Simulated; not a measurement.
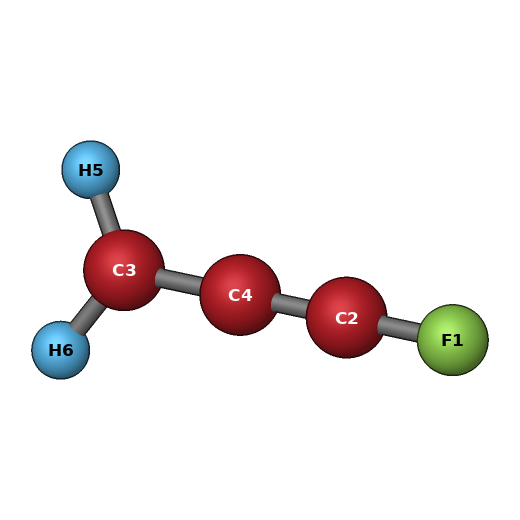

The questions are on Mulliken charges. State: charge +1, singlet. Computed geometry: PBE0-D4/def2-TZVP optimisation. No frequency run is at hand to confirm it as a minimum. Level of theory: RKS PBE0-D4/def2-TZVP.

### Which atom carries the highest charge (most positive or least negative)?

C2 (0.50 e).

### And the lowest?

C4 (−0.08 e).

List the Mulliken charges.

```json
{"atom": "F1", "value (e)": "0.06"}
{"atom": "C2", "value (e)": "0.50"}
{"atom": "C3", "value (e)": "0.01"}
{"atom": "C4", "value (e)": "−0.08"}
{"atom": "H5", "value (e)": "0.26"}
{"atom": "H6", "value (e)": "0.26"}
```

Mulliken values depend strongly on the basis set and can even reverse the polarity of a bond.

The PBE0-D4/def2-TZVP run behind this (6 atoms in its input) took 16 s of wall time on 2 threads of Arm Neoverse V1. The host was shared with other jobs. The program was a development build.
